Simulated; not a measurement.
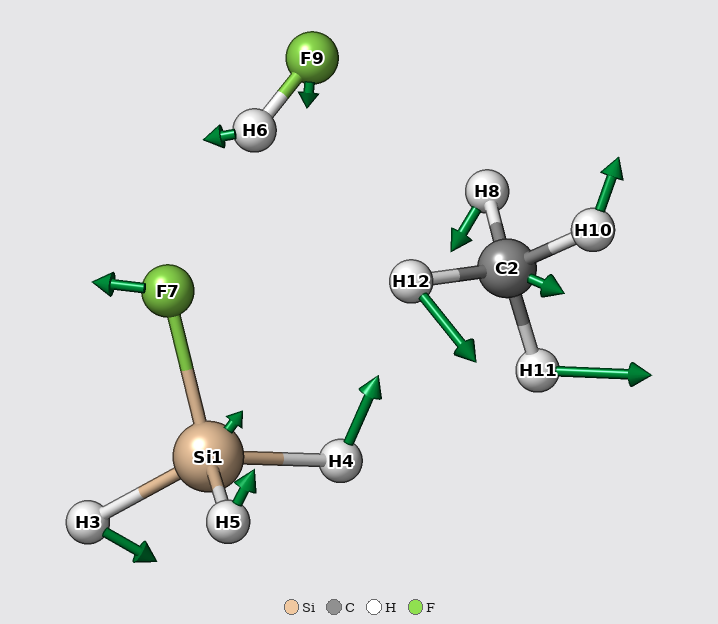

The arrows show one normal mode. Harmonic vibrations computed with RKS PBE0-D4/def2-TZVP at a stationary point of the same level.

### Estimate its harmonic wavenumber.

43 cm⁻¹; it is mode 2 of 30 counted from the lowest.

Run time: the PBE0-D4/def2-TZVP vibrational analysis behind this (12 atoms in its input) needed 1.9 min (wall time) on 4 threads (processor not recorded). The program was a development build.
